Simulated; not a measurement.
# 1T-HgBrI monolayer: electron bands

1T-HgBrI monolayer, with a = 4.191 Å in the plane. The bands below were calculated with the PBE functional (a plane-wave cutoff of 420 eV and 18 × 18 × 1 k-points). Zero is the top of the valence band.

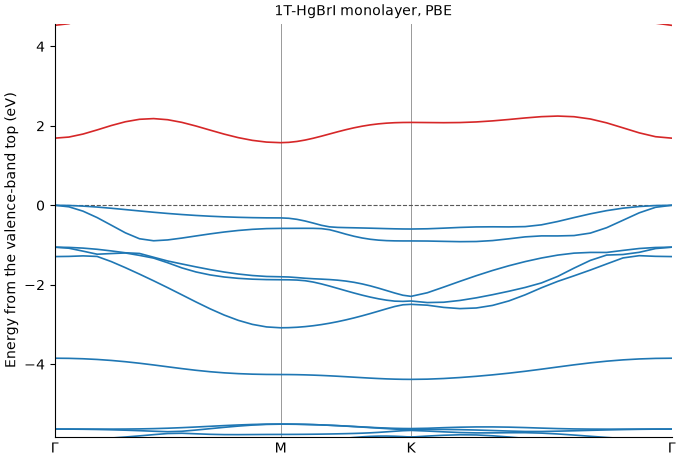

On the lines shown, the highest filled state is at Γ, the lowest empty one at M. That makes an indirect gap of 1.58 eV. Vertical transitions start at 1.69 eV, at Γ. The uppermost set of filled bands, five in number, spans 3.1 eV on these lines. A gap of 0.8 eV parts them from the next set. PBE as a rule gives too small a gap, so the measured one is probably larger. Spin–orbit coupling is left out.

Measured cost: 25 s on 2 threads of Arm Neoverse V2, shared host (SCF, bands and DOS, PBE-D3(BJ), HgIBr, 3 atoms, k-mesh 18×18×1, cutoff 420 eV).
